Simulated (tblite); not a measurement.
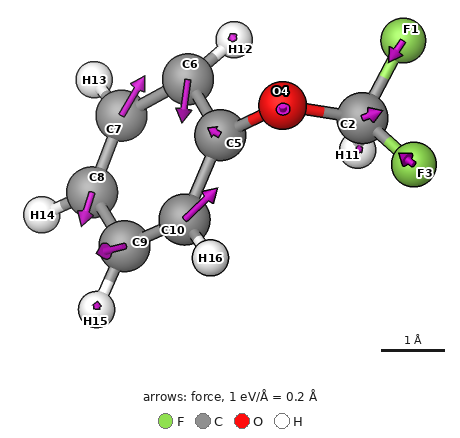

Starting geometry of C₇H₆F₂O (charge +1, multiplicity 2) with the computed forces as purple arrows. The picture is a ball-and-stick view, seen from a free direction.

These are results of GFN2-xTB geometry optimisation, gas phase (tblite), not measurements. 

Is this structure relaxed? If not, where do the atoms go?

It isn't relaxed: the largest force vector, on C atoms, is 3.89 eV/Å. The final displacements have little in common with the starting forces (cosine between the two patterns 0.19). The energy falls by 1.617 eV in 105 geometry steps. The largest move after the best rigid fit is that of O4, 1.15 Å. By element the largest moves are O 1.15 Å, F 1.10 Å, H 1.06 Å, C 0.66 Å. Near-neighbour distances that change, for instance: C7–C8 1.323 → 1.409 Å, C6–C7 1.457 → 1.371 Å, F1–C2 1.407 → 1.334 Å, C8–C9 1.463 → 1.405 Å. Bond angles that change, for instance: C2–O4–C5 112.4° → 127.0°, O4–C5–C6 118.3° → 126.2°, O4–C5–C10 121.7° → 114.2°. Among other motions, torsion angles change about O4–C5 by about 90°, C2–O4 by about 85°.

Cost: the GFN2-xTB geometry optimisation behind this (16 atoms in its input) needed 0.66 s (wall time) on one thread of Arm Neoverse V2, with a peak memory of 0.18 GiB. The host was shared with other jobs.
